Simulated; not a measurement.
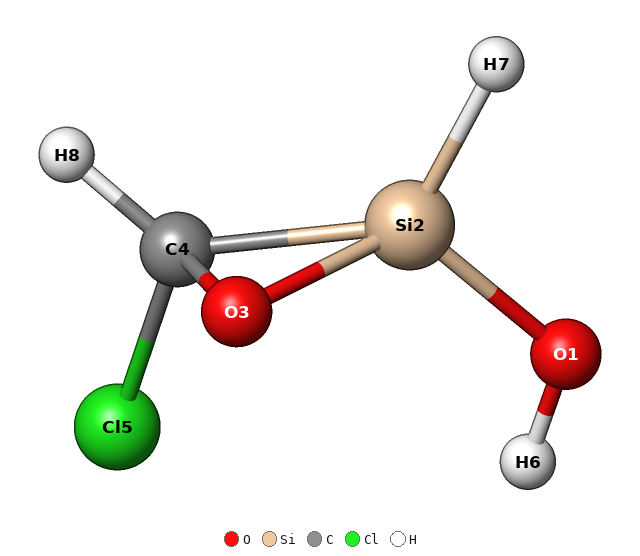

Harmonic vibrations computed with RKS PBE0-D4/def2-TZVP at a stationary point of the same level.

Minimum or transition state?

A minimum: no imaginary frequency, and the lowest mode lies at 115 cm⁻¹.

List the wavenumbers.

18 modes: 115, 232, 337, 380, 403, 571, 685, 721, 804, 817, 886, 949, 1083, 1118, 1262, 2320, 3172, 3882 cm⁻¹.

The PBE0-D4/def2-TZVP vibrational analysis behind this (8 atoms in its input) took 3.1 min (wall time) on 2 threads of Arm Neoverse V1. The host was shared with other jobs. The program was a development build.
